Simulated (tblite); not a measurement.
# C3H6BF (SMILES B/C=C/CF): GFN1-xTB

Aim: the solvation energy at fixed shape (GBSA, cs2) of C3H6BF at GFN1-xTB, from 2 runs. The job is set up through a Python script.

Program for the calculation: tblite 0.8.0.

5 further runs of the same task are left out: 2 that didn't finish, 3 set aside as unsound or not needed.

## (1) The system as given

C3H6BF has 11 atoms, charge 0, and is taken as a singlet. As SMILES, `B/C=C/CF`. The shape is that of a GFN2-xTB optimisation. This is one conformer, not always the lowest.

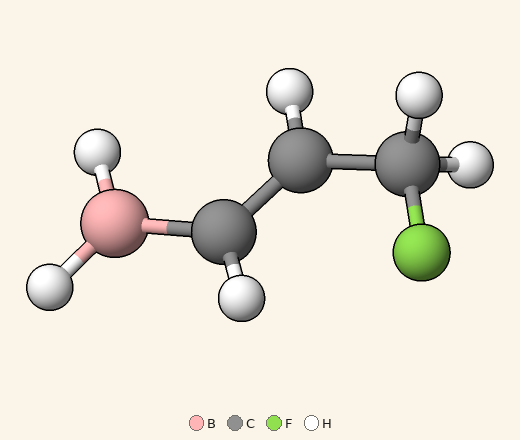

The structure, seen from a chosen angle (boron pink, carbon grey, fluorine green, hydrogen white).

## (2) A calculation of the kind “dissociation” at GFN1-xTB

File molecule.xyz:

```xyz
11

B     -0.681670     1.697920     1.175460
C     -0.605040     0.532360     0.172530
C      0.478510    -0.235660     0.016740
C      0.606800    -1.383130    -0.929570
F     -0.521200    -1.576270    -1.684780
H      0.254370     1.961230     1.826150
H     -1.667830     2.314180     1.289000
H     -1.458360     0.289980    -0.451640
H      1.373940    -0.064200     0.600680
H      0.785790    -2.319040    -0.382500
H      1.434680    -1.217370    -1.632070
```

File script.py:

```python
import json
import numpy as np
from tblite.interface import Calculator
from tblite.interface import symbols_to_numbers

symbols = list(map(str, np.loadtxt("molecule.xyz", skiprows=2, usecols=0, dtype=str, ndmin=1)))
numbers = np.array(symbols_to_numbers(symbols))
positions = np.loadtxt("molecule.xyz", skiprows=2, usecols=(1, 2, 3), ndmin=2) / 0.5291772

def run(atoms, charge, uhf):
    tb = Calculator("GFN1-xTB", numbers[atoms], positions[atoms], charge=charge, uhf=uhf)
    tb.set("verbosity", 0)
    tb.add("spin-polarization", 1.0)
    return tb.singlepoint()

result = run(list(range(len(numbers))), 0, 0)
a, b = [0, 1, 2, 3, 4, 5, 6, 7, 8, 10], [9]  # atoms on either side of the bond
channels = [[0, 1, 0, 1], [1, 0, -1, 0]]  # charge and unpaired electrons of a, then of b
print(f"whole molecule: E = {result.get('energy'):.8f} Eh")
print("fragment a:", " ".join(symbols[i] for i in a), "  fragment b:", " ".join(symbols[i] for i in b))
de = []
for qa, na, qb, nb in channels:
    ea, eb = run(a, qa, na).get("energy"), run(b, qb, nb).get("energy")
    de.append(float(ea + eb - result.get("energy")))
    print(f"a({qa:+d}, {na}) + b({qb:+d}, {nb}): E(a) = {ea:.6f}, E(b) = {eb:.6f} Eh, snapping energy {de[-1] * 627.5095:.3f} kcal/mol")
out = {k: np.asarray(result.get(k)).tolist() for k in ("energy", "gradient", "charges", "dipole", "orbital-energies", "orbital-occupations")}
out.update(symbols=symbols, positions=(positions * 0.529177210903).tolist(), snap=de)
json.dump(out, open("results.json", "w"))
```

On the command line:

```console
$ python script.py
```

Output:

```text
whole molecule: E = -16.05525015 Eh
fragment a: B C C C F H H H H H   fragment b: H
a(+0, 1) + b(+0, 1): E(a) = -15.445747, E(b) = -0.437242 Eh, snapping energy 108.096 kcal/mol
a(+1, 0) + b(-1, 0): E(a) = -14.916401, E(b) = -0.567809 Eh, snapping energy 358.333 kcal/mol
```

Run time: 0.84 s. Hardware: 1 thread of Intel Xeon at 2.50GHz (Skylake/Cascade Lake), shared host; peak memory 0.069 GiB.

## (3) A calculation of the kind “dissociation” at GFN1-xTB (GBSA cs2)

File molecule.sdf:

```

     RDKit          3D

 11 10  0  0  0  0  0  0  0  0999 V2000
   -0.6817    1.6979    1.1755 B   0  0  0  0  0  0  0  0  0  0  0  0
   -0.6050    0.5324    0.1725 C   0  0  0  0  0  0  0  0  0  0  0  0
    0.4785   -0.2357    0.0167 C   0  0  0  0  0  0  0  0  0  0  0  0
    0.6068   -1.3831   -0.9296 C   0  0  0  0  0  0  0  0  0  0  0  0
   -0.5212   -1.5763   -1.6848 F   0  0  0  0  0  0  0  0  0  0  0  0
    0.2544    1.9612    1.8262 H   0  0  0  0  0  0  0  0  0  0  0  0
   -1.6678    2.3142    1.2890 H   0  0  0  0  0  0  0  0  0  0  0  0
   -1.4584    0.2900   -0.4516 H   0  0  0  0  0  0  0  0  0  0  0  0
    1.3739   -0.0642    0.6007 H   0  0  0  0  0  0  0  0  0  0  0  0
    0.7858   -2.3190   -0.3825 H   0  0  0  0  0  0  0  0  0  0  0  0
    1.4347   -1.2174   -1.6321 H   0  0  0  0  0  0  0  0  0  0  0  0
  2  1  1  0
  3  2  2  0
  4  3  1  0
  5  4  1  0
  6  1  1  0
  7  1  1  0
  8  2  1  0
  9  3  1  0
 10  4  1  0
 11  4  1  0
M  END
$$$$
```

File job.py:

```python
import json
import numpy as np
from tblite.interface import Calculator
from rdkit import Chem

mol = Chem.MolFromMolFile("molecule.sdf", removeHs=False, sanitize=False)
symbols = [a.GetSymbol() for a in mol.GetAtoms()]
numbers = np.array([a.GetAtomicNum() for a in mol.GetAtoms()])
positions = mol.GetConformer().GetPositions() / 0.52917721

def run(atoms, charge, uhf):
    tb = Calculator("GFN1-xTB", numbers[atoms], positions[atoms], charge=charge, uhf=uhf)
    tb.set("verbosity", 0)
    tb.add("spin-polarization", 1.0)
    tb.add("gbsa-solvation", "cs2")
    return tb.singlepoint()

wfn = run(list(range(len(numbers))), 0, 0)
a, b = [2, 3, 4, 8, 9, 10], [0, 1, 5, 6, 7]  # atoms on either side of the bond
channels = [[0, 0, 0, 0], [1, 1, -1, 1], [-1, 1, 1, 1]]  # charge and unpaired electrons of a, then of b
print(f"whole molecule: E = {wfn.get('energy'):.8f} Eh")
print("fragment a:", " ".join(symbols[i] for i in a), "  fragment b:", " ".join(symbols[i] for i in b))
de = []
for qa, na, qb, nb in channels:
    ea, eb = run(a, qa, na).get("energy"), run(b, qb, nb).get("energy")
    de.append(float(ea + eb - wfn.get("energy")))
    print(f"a({qa:+d}, {na}) + b({qb:+d}, {nb}): E(a) = {ea:.6f}, E(b) = {eb:.6f} Eh, snapping energy {de[-1] * 627.5095:.3f} kcal/mol")
out = {k: np.asarray(wfn.get(k)).tolist() for k in ("energy", "gradient", "charges", "dipole", "orbital-energies", "orbital-occupations")}
out.update(symbols=symbols, positions=(positions * 0.529177210903).tolist(), snap=de)
json.dump(out, open("results.json", "w"))
```

On the command line:

```console
$ python job.py
```

Output:

```text
whole molecule: E = -16.06205473 Eh
fragment a: C C F H H H   fragment b: B C H H H
a(+0, 0) + b(+0, 0): E(a) = -10.838038, E(b) = -4.931840 Eh, snapping energy 183.344 kcal/mol
a(+1, 1) + b(-1, 1): E(a) = -10.342614, E(b) = -5.247339 Eh, snapping energy 296.249 kcal/mol
a(-1, 1) + b(+1, 1): E(a) = -11.117924, E(b) = -4.459631 Eh, snapping energy 304.028 kcal/mol
```

Wall time 0.97 s (1 thread of Intel Xeon at 2.50GHz (Skylake/Cascade Lake), shared host); peak memory 0.069 GiB.

## (4) What came out

Level: GFN1-xTB.

| quantity | value |
| --- | --- |
| gas phase: total energy | -16.05525 Eh |
| gas phase: dipole moment | 2.48 D |
| gas phase: HOMO energy | -12.36 eV |
| gas phase: LUMO energy | -8.60 eV |
| gas phase: HOMO–LUMO gap | 3.75 eV |
| gas phase: largest force on an atom | 0.669 eV/Å |
| GBSA, cs2: total energy | -16.06205 Eh |
| GBSA, cs2: dipole moment | 2.76 D |
| GBSA, cs2: HOMO energy | -12.38 eV |
| GBSA, cs2: LUMO energy | -8.59 eV |
| GBSA, cs2: HOMO–LUMO gap | 3.79 eV |
| GBSA, cs2: largest force on an atom | 0.750 eV/Å |
| energy change from gas to solvent at fixed shape | -0.185 eV |

**Reading.** The solvent model (GBSA, cs2) lowers the energy by 0.19 eV (−17.9 kJ/mol) at the same shape. The largest force (GBSA, cs2) is 0.75 eV/Å: the shape isn't a stationary point for this species at this level. The largest force (gas phase) is 0.67 eV/Å: the shape isn't a stationary point for this species at this level. Mulliken charges (gas phase) run from -0.28 on F5 to +0.21 on C4. Mulliken charges (GBSA, cs2) run from -0.30 on F5 to +0.21 on C4.
